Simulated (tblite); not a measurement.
# C2H13FSi5: the cost of one run

Programs: tblite 0.8.0 and PySCF 2.14.0, with density-fitted response routines of our own. Each step states its level of theory. These are calculated values for one molecule in the gas phase, unless marked as measured. Atoms are numbered from 0 throughout.

### Step 1. The starting structure

21 atoms, charge 0, multiplicity 1; geometry from: force field or distance geometry start.

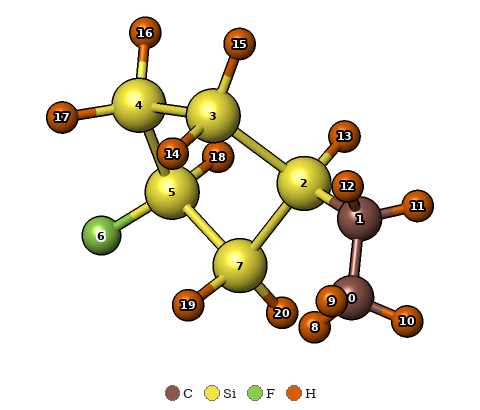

As it starts; carbon brown, silicon yellow, fluorine green, hydrogen orange, atoms numbered.

### Step 2. Geometry optimisation with GFN2-xTB

Job settings and geometry (Å):

```
{"job": {"kind": "relax", "xc": "GFN2-xTB", "basis": "xTB"}, "charge": 0, "multiplicity": 1}
C      2.727500    -0.181800    -1.334900
C      2.377300     0.300400     0.033100
Si     0.618200     0.639700     0.361800
Si    -0.261500    -0.957300     1.652100
Si    -2.464200    -0.615600     1.438500
Si    -2.726400     0.678600    -0.378100
F     -3.990400     0.186100    -1.352100
Si    -0.724000     0.460900    -1.389700
H      1.876100    -0.227900    -2.030000
H      3.178200    -1.192500    -1.213700
H      3.546400     0.468700    -1.711200
H      2.963600     1.218000     0.276600
H      2.747800    -0.463200     0.786500
H      0.377900     1.919200     1.064800
H      0.015800    -2.293300     1.133100
H      0.180900    -0.816500     3.060700
H     -3.010300     0.044600     2.635400
H     -3.206300    -1.865400     1.216000
H     -2.901700     2.054300     0.112700
H     -0.731700    -0.870700    -1.992800
H     -0.602300     1.530700    -2.369400
```

The run is started by

```
OMP_NUM_THREADS=1 python probes_run.py task.json out
```

One launch serves the whole session: the jobs run in the order shown.

Q: Estimate the wall time of this first job on 1 thread of Intel Xeon at 2.50GHz, shared host.

About 14 s.
